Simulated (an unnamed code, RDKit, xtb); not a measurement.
**Si4NH10F: ranking a sample of isomers**

A sample of isomers of Si4NH10F is drawn. Aim: find which of them has the lowest free energy at 298.15 K, then its properties. The sample is small against all isomers, and the most stable one of this formula need not be in it.

The funnel: GFN2-xTB relaxations, single points with a density functional, relaxations at PBE-D3(BJ)/def2-SVP, harmonic vibrations (at GFN2-xTB), and a last energy at a higher level. All values are calculated.

### Step 1. Possible bonding patterns

Isomers were taken from a list of plausible structures; this is a sample, not all of them. That gives 5 candidates.

```tsv
label	SMILES	spin
c113	F[Si]([SiH3])([SiH3])N[SiH3]	singlet
c200	N[Si@H]([SiH3])[SiH2][SiH2]F	singlet
c697	N[Si@](F)([SiH3])[SiH2][SiH3]	singlet
c775	N[Si@@H]([SiH3])[Si@H](F)[SiH3]	singlet
c799	F[SiH2][SiH2]N([SiH3])[SiH3]	singlet
```

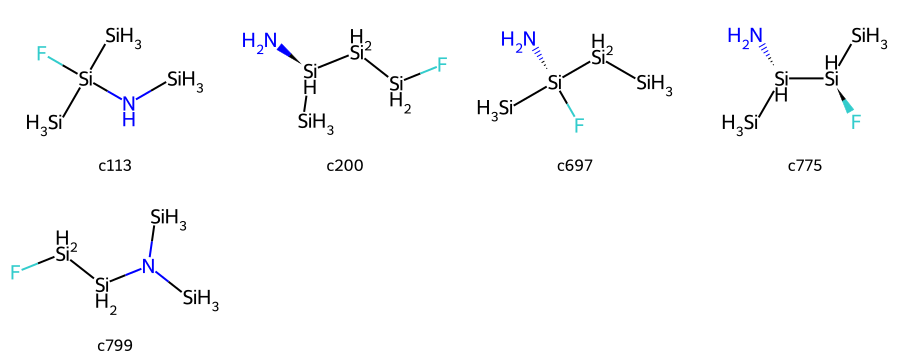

Structural formulas of the candidates.

Candidates are built by distance geometry, with a force field where one applies, in up to four conformers (letters a to d).

### Step 2. First filter: tight binding

All 18 starts are relaxed the same way. One of them, c775c (taken from a list of plausible isomers, embedded by distance geometry and MMFF94), in full:

The input, start.xyz:

```xyz
16
c775c
F     -0.194538     1.095481    -1.739968
N      0.737342    -2.468205    -0.614946
Si    -0.165048    -1.310486     0.361631
Si     0.315848    -1.383369     2.661747
Si     0.126111     0.905251    -0.215549
Si     2.307562     1.526253     0.271154
H      0.396023    -3.389835    -0.362181
H      1.750161    -2.445705    -0.328708
H     -1.561841    -1.724265     0.173554
H     -0.461824    -0.326323     3.373276
H      1.792549    -1.153256     2.833949
H     -0.000222    -2.731835     3.190686
H     -0.829708     1.692635     0.534337
H      3.269978     0.560373    -0.377902
H      2.518416     1.461203     1.746353
H      2.605713     2.881197    -0.193418
```

The run is started by

```bash
xtb start.xyz --gfn 2 --opt
```

The log of the run, cut to the lines that bear on the results:

```text
* xtb version 6.7.1
[...]
          :  # basis functions                  58          :
[...]
          :  # electrons                        38          :
[...]
          :  Hamiltonian                  GFN2-xTB          :
[...]
          :  net charge                          0          :
          :  unpaired electrons                  0          :
[...]
   *** convergence criteria satisfied after 14 iterations ***
[...]
   *** GEOMETRY OPTIMIZATION CONVERGED AFTER 88 ITERATIONS ***
[...]
   *** convergence criteria satisfied after 3 iterations ***
[...]
         ::                     SUMMARY                     ::
         :::::::::::::::::::::::::::::::::::::::::::::::::::::
         :: total energy             -19.717525922368 Eh    ::
         :: gradient norm              0.000504871360 Eh/a0 ::
         :: HOMO-LUMO gap              3.254576259961 eV    ::
         ::.................................................::
         :: SCC energy               -19.868812343974 Eh    ::
         :: -> isotropic ES            0.058489398529 Eh    ::
         :: -> anisotropic ES          0.001041733557 Eh    ::
         :: -> anisotropic XC          0.006500420575 Eh    ::
         :: -> dispersion             -0.012710082854 Eh    ::
         :: repulsion energy           0.151286421606 Eh    ::
         :: add. restraining           0.000000000000 Eh    ::
         :: total charge              -0.000000000000 e     ::
         :::::::::::::::::::::::::::::::::::::::::::::::::::::
[...]
        19        2.0000           -0.3413982              -9.2899 (HOMO)
        20                         -0.2217947              -6.0353 (LUMO)
[...]
     #   Z          covCN         q      C6AA      α(0)
     1   9          0.704    -0.336    12.748     4.216
     2   7          2.540    -0.451    31.865     8.383
     3  14          3.610     0.344   101.914    19.381
     4  14          3.686     0.366   100.604    19.214
     5  14          3.501     0.397   103.188    19.654
     6  14          3.693     0.375   100.338    19.187
     7   1          0.861     0.136     1.501     1.919
     8   1          0.861     0.134     1.514     1.928
     9   1          0.913    -0.130     6.730     4.058
    10   1          0.918    -0.121     6.382     3.951
    11   1          0.916    -0.124     6.466     3.977
    12   1          0.916    -0.115     6.105     3.864
    13   1          0.915    -0.129     6.702     4.049
    14   1          0.917    -0.117     6.184     3.889
[...]
     #   Z sym  total        # sym  WBO       # sym  WBO       # sym  WBO
 ---------------------------------------------------------------------------
     1   9      1.107 --     5      1.059
     2   7      3.143 --     3      1.111     7      0.977     8      0.975
     3  14      3.821 --     2      1.111     9      0.880     4      0.823
                             5      0.806
     4  14      3.643 --    10      0.900    11      0.896    12      0.894
                             3      0.823
     5  14      3.794 --     1      1.059    13      0.883     6      0.838
                             3      0.806
     6  14      3.639 --    15      0.899    14      0.897    16      0.895
                             5      0.838
     7   1      0.981 --     2      0.977
     8   1      0.982 --     2      0.975
     9   1      0.983 --     3      0.880
[...]
molecular dipole:
                 x           y           z       tot (Debye)
 q only:        0.552      -0.551       0.048
   full:        0.649      -0.736       0.182       2.538
molecular quadrupole (traceless):
[...]
          | TOTAL ENERGY              -19.717525922368 Eh   |
          | GRADIENT NORM               0.000504871360 Eh/α |
          | HOMO-LUMO GAP               3.254576259961 eV   |
           -------------------------------------------------
[...]
```

### Step 3. Distinct minima at GFN2-xTB

18 of the 18 relaxations converged; 3 ended on a minimum already found. 15 distinct structures remain:

```tsv
label	start	SMILES after	spin	energy (kcal/mol)
c799b	drawn	F[SiH2][SiH2]N([SiH3])[SiH3]	singlet	0.0
c799c	drawn	F[SiH2][SiH2]N([SiH3])[SiH3]	singlet	0.1
c799d	drawn	F[SiH2][SiH2]N([SiH3])[SiH3]	singlet	0.3
c799a	drawn	F[SiH2][SiH2]N([SiH3])[SiH3]	singlet	1.1
c113a	drawn	F[Si]([SiH3])([SiH3])N[SiH3]	singlet	26.1
c113b	drawn	F[Si]([SiH3])([SiH3])N[SiH3]	singlet	27.1
c775c	drawn	N[Si@@H]([SiH3])[Si@H](F)[SiH3]	singlet	55.6
c200b	drawn	N[Si@H]([SiH3])[SiH2][SiH2]F	singlet	55.9
c200c	drawn	N[Si@H]([SiH3])[SiH2][SiH2]F	singlet	56.1
c775b	drawn	N[Si@@H]([SiH3])[Si@H](F)[SiH3]	singlet	56.5
c697d	drawn	N[Si@](F)([SiH3])[SiH2][SiH3]	singlet	56.5
c775a	drawn	N[Si@@H]([SiH3])[Si@H](F)[SiH3]	singlet	56.8
c697c	drawn	N[Si@](F)([SiH3])[SiH2][SiH3]	singlet	57.1
c200d	drawn	N[Si@H]([SiH3])[SiH2][SiH2]F	singlet	57.5
c697a	drawn	N[Si@](F)([SiH3])[SiH2][SiH3]	singlet	58.1
```

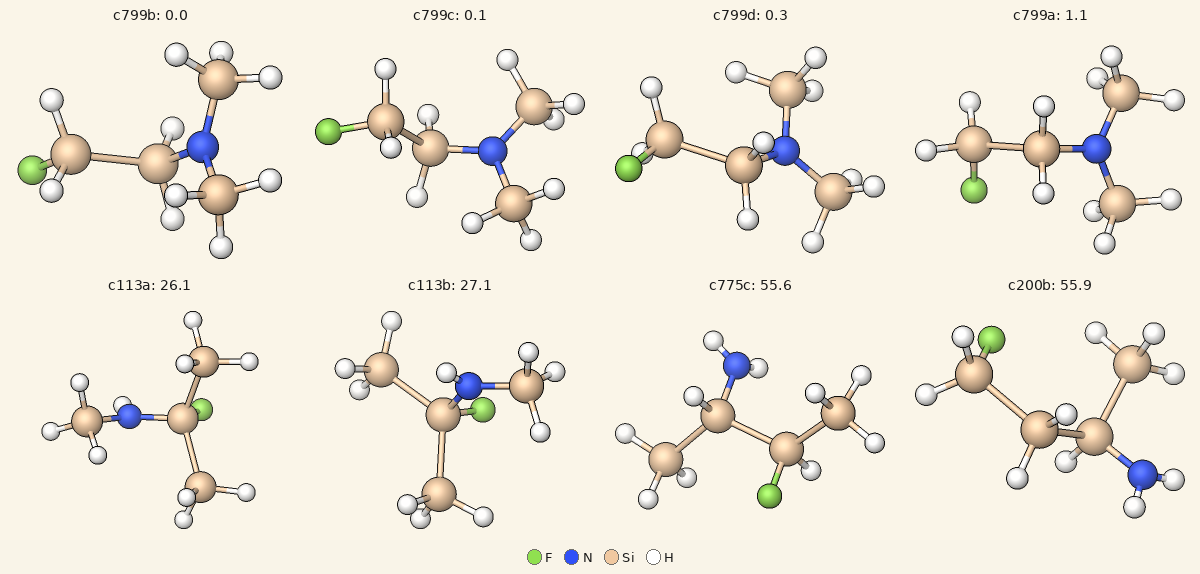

The 8 lowest minima that did not fall apart, with their GFN2-xTB energies in kcal/mol.

### Step 4. Single points on the low minima

A choice of the minima (the low ones first, few conformers of a pattern, up to a cap) and the lowest that fell apart get a single point at r2SCAN-D4/def2-SVP on the tight-binding geometry, and one at HF/STO-3G for comparison. The lowest singlets are also tried as triplets at the same geometry (label ending in t). Within 30 kcal/mol but not screened, among others: c799d, c799a. The first, c799b:

The input, input.yaml:

```yaml
crystal:
  periodic: [false, false, false]
  atoms:
    - symbol: F
      position_ang: [-2.960747, 0.849312, -1.792853]
    - symbol: "N"
      position_ang: [0.470171, 0.030865, 1.218198]
    - symbol: Si
      position_ang: [-1.686994, 1.363652, -0.935933]
    - symbol: Si
      position_ang: [-0.921144, -0.440774, 0.262369]
    - symbol: Si
      position_ang: [2.045690, 0.070879, 0.477882]
    - symbol: Si
      position_ang: [0.227708, 0.818440, 2.752100]
    - symbol: H
      position_ang: [-2.254384, 2.495679, -0.198121]
    - symbol: H
      position_ang: [-0.822769, 1.918282, -1.981133]
    - symbol: H
      position_ang: [-0.472835, -1.571431, -0.566007]
    - symbol: H
      position_ang: [-1.895944, -0.989950, 1.218390]
    - symbol: H
      position_ang: [3.045268, -0.068177, 1.533077]
    - symbol: H
      position_ang: [2.115821, -1.045069, -0.462500]
    - symbol: H
      position_ang: [2.226576, 1.342789, -0.234899]
    - symbol: H
      position_ang: [0.000838, 2.254862, 2.541551]
    - symbol: H
      position_ang: [-0.946356, 0.211497, 3.374674]
    - symbol: H
      position_ang: [1.422034, 0.604992, 3.564275]
basis:
  gaussian:
    orbitals: def2-SVP
hamiltonian:
  xc: r2scan
  dispersion: d4
scf:
  lower_state_search: "off"
```

The run is started by

```bash
dft run input.yaml --threads 4 --pin off --max-ram 7830MiB --events-out events.jsonl --progress --plain --runs-dir runs
```

The log of the run, cut to the lines that bear on the results:

```text
Warning: RAYON_NUM_THREADS=4 ignored (pool sized by the plan → 4); use --threads N
Functional definition: r2SCAN
  name "r2SCAN"
[...]
1684 factors; their error is unknown
[...]
mean field -35864.45214957 eV, -1317.9943066978 hartree, gradient 6.5e-6 eV, S^2 0.000000; 0 other end points of the search recorded, 0 dependent functions left out
reference -35864.45216288 eV, -1317.9943071871 hartree; 41, 41 occupied and 109, 109 virtual orbitals, 1684 factors
Total energy: -35864.57758893 eV, -1317.9989165093 hartree
Checks for a lower state left out: stability, starts, cluster_reference, orbital_swaps, neighbouring_geometries, increment
```

It took 2.2 s on 4 threads of Arm Neoverse V2, shared host; peak memory 0.21 GiB.

Relative energies in kcal/mol, each column from its lowest structure that stays in one piece:

```tsv
label	SMILES	spin	GFN2-xTB	HF/STO-3G	r2SCAN-D4/def2-SVP
c799c	F[SiH2][SiH2]N([SiH3])[SiH3]	singlet	0.1	0.0	0.0
c799b	F[SiH2][SiH2]N([SiH3])[SiH3]	singlet	0.0	0.3	0.4
c113b	F[Si]([SiH3])([SiH3])N[SiH3]	singlet	27.1	1.0	4.2
c113a	F[Si]([SiH3])([SiH3])N[SiH3]	singlet	26.1	1.6	4.8
c799ct	F[SiH2][SiH2]N([SiH3])[SiH3]	triplet	–	–	101.4
c113bt	F[Si]([SiH3])([SiH3])N[SiH3]	triplet	–	–	103.9
```

Measured from c799c, GFN2-xTB misplaces c113b by 23 kcal/mol against r2SCAN-D4/def2-SVP, so minima dropped on its energies alone could hide the lowest isomer.

### Step 5. Refinement at PBE-D3(BJ)/def2-SVP

3 candidates are relaxed at PBE-D3(BJ)/def2-SVP (chosen among the lowest in one piece, one conformer a pattern, with other spins of them). The first, c799c:

The input, input.yaml:

```yaml
crystal:
  periodic: [false, false, false]
  atoms:
    - {symbol: F, position_ang: [2.288717, 0.616509, -0.309224]}
    - {symbol: N, position_ang: [-0.544637, -2.369696, 1.730383]}
    - {symbol: Si, position_ang: [0.799714, 0.012722, -0.102422]}
    - {symbol: Si, position_ang: [0.923004, -1.411855, 1.694079]}
    - {symbol: Si, position_ang: [-0.644235, -3.797660, 0.739409]}
    - {symbol: Si, position_ang: [-1.784736, -2.035257, 2.905175]}
    - {symbol: H, position_ang: [0.510678, -0.539248, -1.426914]}
    - {symbol: H, position_ang: [0.001448, 1.231416, 0.043382]}
    - {symbol: H, position_ang: [1.015795, -0.725243, 2.992489]}
    - {symbol: H, position_ang: [2.057967, -2.350395, 1.667299]}
    - {symbol: H, position_ang: [0.173379, -3.550894, -0.449894]}
    - {symbol: H, position_ang: [-2.044494, -3.994491, 0.373678]}
    - {symbol: H, position_ang: [-0.138526, -4.961815, 1.472406]}
    - {symbol: H, position_ang: [-3.057652, -2.491306, 2.352603]}
    - {symbol: H, position_ang: [-1.494189, -2.729787, 4.162547]}
    - {symbol: H, position_ang: [-1.801041, -0.586808, 3.110159]}
basis:
  gaussian:
    orbitals: def2-SVP
magnetization:
  spin_polarized: false
  initial_magnetization: 0
hamiltonian:
  xc: {name: PBE}
  dispersion: d3bj
scf:
  lower_state_search: off
relax:
  f_tol: 0.006
```

The run is started by

```bash
dft run input.yaml --threads 4 --pin off --max-ram 7830MiB --events-out events.jsonl --progress --plain --runs-dir runs
```

The log of the run, cut to the lines that bear on the results:

```text
Warning: RAYON_NUM_THREADS=4 ignored (pool sized by the plan → 4); use --threads N
[...]
Functional definition: PBE
  name "PBE"
[...]
1684 factors; their error is unknown
[...]
mean field -35847.73985841 eV, -1317.3801413258 hartree, gradient 3.2e-6 eV, S^2 0.000000; 0 other end points of the search recorded, 0 dependent functions left out
[...]
reference -35847.73990583 eV, -1317.3801430686 hartree; 41, 41 occupied and 109, 109 virtual orbitals, 1684 factors
relax step   1: F+E_penalty+E_count = -35848.21561120 eV  Δ(F+E_penalty+E_count) = +0.000e0 eV  max|allowed force component| = 1.328e0 eV/Å  Δτ_max = 0.0000 Å  (18 SCF iters, accepted)
[...]
relax step   8: F+E_penalty+E_count = -35848.62347058 eV  Δ(F+E_penalty+E_count) = -1.719e-3 eV  max|allowed force component| = 7.360e-2 eV/Å  Δτ_max = 0.0682 Å  (19 SCF iters, accepted)
[...]
Atom 7 at    -0.369670     0.950398     0.299624 Å, force    -0.000538     0.000301     0.000919 eV/Å
Atom 8 at     1.260863    -0.879630     3.059164 Å, force     0.000222     0.000664     0.000094 eV/Å
Atom 9 at     2.189054    -2.478011     1.458000 Å, force    -0.000017     0.000397    -0.000852 eV/Å
Atom 10 at     0.200910    -3.683793    -0.509517 Å, force    -0.000563    -0.000488     0.000439 eV/Å
Atom 11 at    -2.076256    -4.068047     0.351944 Å, force     0.000785    -0.000335     0.000201 eV/Å
Atom 12 at    -0.148304    -5.111139     1.438144 Å, force     0.000161     0.000687    -0.000399 eV/Å
Atom 13 at    -3.095509    -2.344176     2.272521 Å, force    -0.000569    -0.000195    -0.000060 eV/Å
Atom 14 at    -1.605615    -2.420481     4.212806 Å, force     0.000184     0.000237     0.000810 eV/Å
Atom 15 at    -1.743820    -0.377372     2.888091 Å, force    -0.000242     0.000893    -0.000064 eV/Å
Dipole moment:    -0.193310    -0.200575     0.087863 e Å
Checks for a lower state left out: stability, starts, cluster_reference, orbital_swaps, neighbouring_geometries, increment
```

Wall time 38 s (4 threads of Arm Neoverse V2, shared host); peak memory 0.21 GiB.

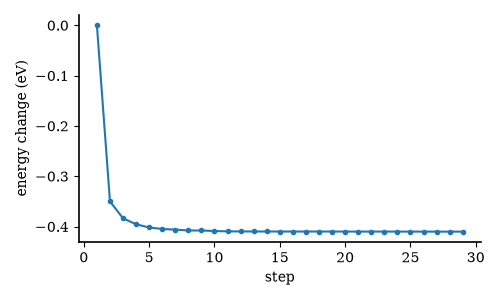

Energy along the run, all evaluated steps.

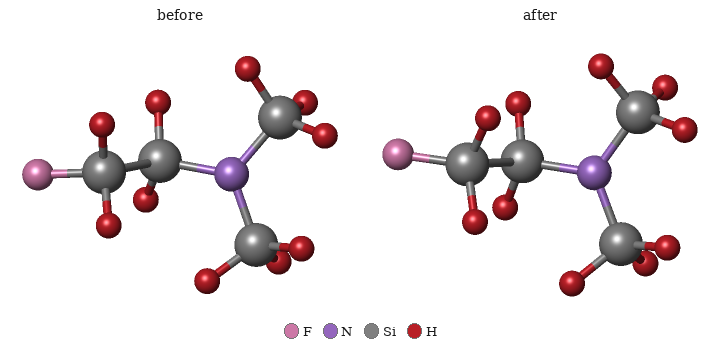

Before and after, at one scale.

After the run. Bond lengths: F1–Si3 1.648 Å, N2–Si4 1.779 Å, Si3–Si4 2.353 Å, N2–Si5 1.769 Å, N2–Si6 1.769 Å, Si3–H7 1.506 Å, Si3–H8 1.506 Å, Si4–H9 1.507 Å, Si4–H10 1.506 Å, Si5–H11 1.505 Å, Si5–H12 1.503 Å, Si5–H13 1.507 Å, Si6–H14 1.503 Å, Si6–H15 1.507 Å, Si6–H16 1.505 Å. Some angles: F1–Si3–Si4 112.8°, N2–Si4–Si3 104.6°, Si4–N2–Si5 118.7°, Si4–N2–Si6 118.6°, Si5–N2–Si6 122.6°, F1–Si3–H7 108.3°, F1–Si3–H8 108.3°, Si4–Si3–H7 109.5°, Si4–Si3–H8 109.4°, N2–Si4–H9 109.4°.

### Step 6. The relaxed candidates

```tsv
label	spin	r2SCAN-D4/def2-SVP (kcal/mol)	PBE-D3(BJ)/def2-SVP, relaxed (kcal/mol)	time	note
c113b	singlet	4.2	0.0	35 s	
c799c	singlet	0.0	0.0	38 s	
c799ct	triplet	101.4	68.3	1.8 min	fell apart ([F][SiH2].[SiH2][N]([SiH3])[SiH3] ‡)
```

‡ marks the bonded skeleton alone, with all bonds drawn single: no Lewis structure was assigned that passes a check against the bond lengths.

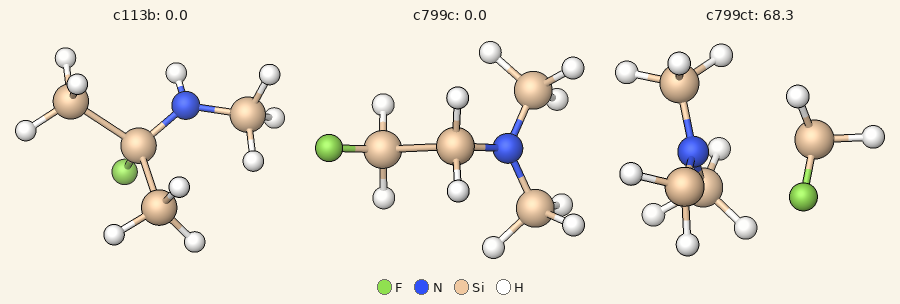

The relaxed structures, with energies at PBE-D3(BJ)/def2-SVP in kcal/mol.

### Step 7. Harmonic analysis of the finalists

The lowest few in one piece go on as finalists (c799ct drops out). In this search the thermal terms come from GFN2-xTB at its own nearest minimum. The first, c113b:

The input, start.xyz:

```xyz
16
c113b
F     -0.792855    -1.242746    -1.086947
N      0.646505     0.042677     0.955738
Si    -0.818942     0.001657     0.008466
Si    -0.909309     1.995051    -1.240089
Si    -2.705150    -0.355595     1.375656
Si     0.992705    -0.702741     2.513369
H      0.424911     2.243005    -1.899249
H     -1.201617     3.151012    -0.319102
H     -1.972754     1.941386    -2.302887
H     -2.709453     0.611315     2.529630
H     -3.930793    -0.104248     0.536767
H     -2.768503    -1.763597     1.901696
H      1.455485     0.457942     0.477811
H     -0.331177    -1.102789     3.099859
H      1.870775    -1.922181     2.403570
H      1.676758     0.279142     3.426227
```

The run is started by

```bash
xtb start.xyz --gfn 2 --ohess tight
```

The log of the run, cut to the lines that bear on the results:

```text
* xtb version 6.7.1
[...]
          :  # basis functions                  58          :
[...]
          :  # electrons                        38          :
[...]
          :  Hamiltonian                  GFN2-xTB          :
[...]
          :  net charge                          0          :
          :  unpaired electrons                  0          :
[...]
   *** convergence criteria satisfied after 14 iterations ***
[...]
   *** GEOMETRY OPTIMIZATION CONVERGED AFTER 44 ITERATIONS ***
[...]
   *** convergence criteria satisfied after 3 iterations ***
[...]
         ::                     SUMMARY                     ::
         :::::::::::::::::::::::::::::::::::::::::::::::::::::
         :: total energy             -19.763041850456 Eh    ::
         :: gradient norm              0.000136459342 Eh/a0 ::
         :: HOMO-LUMO gap              3.576817287572 eV    ::
         ::.................................................::
         :: SCC energy               -19.914738085533 Eh    ::
         :: -> isotropic ES            0.064372550095 Eh    ::
         :: -> anisotropic ES          0.003303246820 Eh    ::
         :: -> anisotropic XC          0.005847370941 Eh    ::
         :: -> dispersion             -0.013755284534 Eh    ::
         :: repulsion energy           0.151696235077 Eh    ::
         :: add. restraining           0.000000000000 Eh    ::
         :: total charge              -0.000000000000 e     ::
         :::::::::::::::::::::::::::::::::::::::::::::::::::::
[...]
        19        2.0000           -0.3530572              -9.6072 (HOMO)
        20                         -0.2216115              -6.0304 (LUMO)
[...]
molecular dipole:
                 x           y           z       tot (Debye)
 q only:       -0.192       0.528       0.239
   full:        0.156       0.447       0.260       1.373
molecular quadrupole (traceless):
[...]
          | TOTAL ENERGY              -19.763041850474 Eh   |
          | TOTAL ENTHALPY            -19.658570934551 Eh   |
          | TOTAL FREE ENERGY         -19.712841357018 Eh   |
          | GRADIENT NORM               0.000136334155 Eh/α |
[...]
```

### Step 8. Zero-point energy and free-energy terms

As xtb prints them, at 298.15 K, with its own treatment of low modes:

```tsv
label	SMILES	spin	lowest mode (cm⁻¹)	zero-point (kcal/mol)	G − E (kcal/mol)
c113b	F[Si]([SiH3])([SiH3])N[SiH3]	singlet	28	56.5	31.5
c799c	F[SiH2][SiH2]N([SiH3])[SiH3]	singlet	4i	55.8	31.1
```

c799c keeps an imaginary mode, a small one that points to a nearly free motion; the harmonic terms are rough for it.

### Step 9. Energies at the top level

Each finalist gets a single point at CCSD(T)/def2-SVP + MP2/def2-TZVPP - MP2/def2-SVP.

c113b, CCSD(T)/def2-SVP:

The input, input.yaml:

```yaml
crystal:
  periodic: [false, false, false]
  atoms:
    - {symbol: F, position_ang: [-0.792855, -1.242746, -1.086947]}
    - {symbol: "N", position_ang: [0.646505, 0.042677, 0.955738]}
    - {symbol: Si, position_ang: [-0.818942, 0.001657, 0.008466]}
    - {symbol: Si, position_ang: [-0.909309, 1.995051, -1.240089]}
    - {symbol: Si, position_ang: [-2.705150, -0.355595, 1.375656]}
    - {symbol: Si, position_ang: [0.992705, -0.702741, 2.513369]}
    - {symbol: H, position_ang: [0.424911, 2.243005, -1.899249]}
    - {symbol: H, position_ang: [-1.201617, 3.151012, -0.319102]}
    - {symbol: H, position_ang: [-1.972754, 1.941386, -2.302887]}
    - {symbol: H, position_ang: [-2.709453, 0.611315, 2.529630]}
    - {symbol: H, position_ang: [-3.930793, -0.104248, 0.536767]}
    - {symbol: H, position_ang: [-2.768503, -1.763597, 1.901696]}
    - {symbol: H, position_ang: [1.455485, 0.457942, 0.477811]}
    - {symbol: H, position_ang: [-0.331177, -1.102789, 3.099859]}
    - {symbol: H, position_ang: [1.870775, -1.922181, 2.403570]}
    - {symbol: H, position_ang: [1.676758, 0.279142, 3.426227]}
basis:
  gaussian:
    orbitals: def2-SVP
correlation:
  method: ccsd_t
  frozen_orbitals: {"N": 1, Si: 5, H: 0, F: 1}
```

The run is started by

```bash
dft run input.yaml --threads 4 --pin off --max-ram 7830MiB --events-out events.jsonl --progress --plain --runs-dir runs
```

The log of the run, cut to the lines that bear on the results:

```text
Warning: RAYON_NUM_THREADS=4 ignored (pool sized by the plan → 4); use --threads N
Functional definition: HF
  name "HF"
[...]
1452 factors; integrals over basis functions are off by at most 1.2e-3 eV
[...]
mean field -35784.29438023 eV, -1315.0485630075 hartree, gradient 1.2e-6 eV, S^2 0.000000; 0 other end points of the search recorded, 0 dependent functions left out
22 core orbitals not correlated: weight in the atoms' cores, before any rotation towards them, 1.000 or more for the frozen orbitals, at most 0.000 for the correlated occupied ones
reference -35784.29438023 eV, -1315.0485630075 hartree; 19, 19 occupied and 109, 109 virtual orbitals, 1452 factors
second order -20.49123517 eV of doubles, -0.00000000 eV of singles
cycle   1  -21.97596695 eV  change    -1.5e0 eV  update   1.2e-1
[...]
cycle   9  -22.84700434 eV  change   -3.2e-5 eV  update   2.7e-5
perturbative correction -0.56943117 eV, -0.0209262095 hartree
Total energy: -35807.71081574 eV, -1315.9091011401 hartree
```

Wall time 20 s (4 threads of Arm Neoverse V2, shared host); peak memory 1.1 GiB.

(Continued in part 2 of 2.)
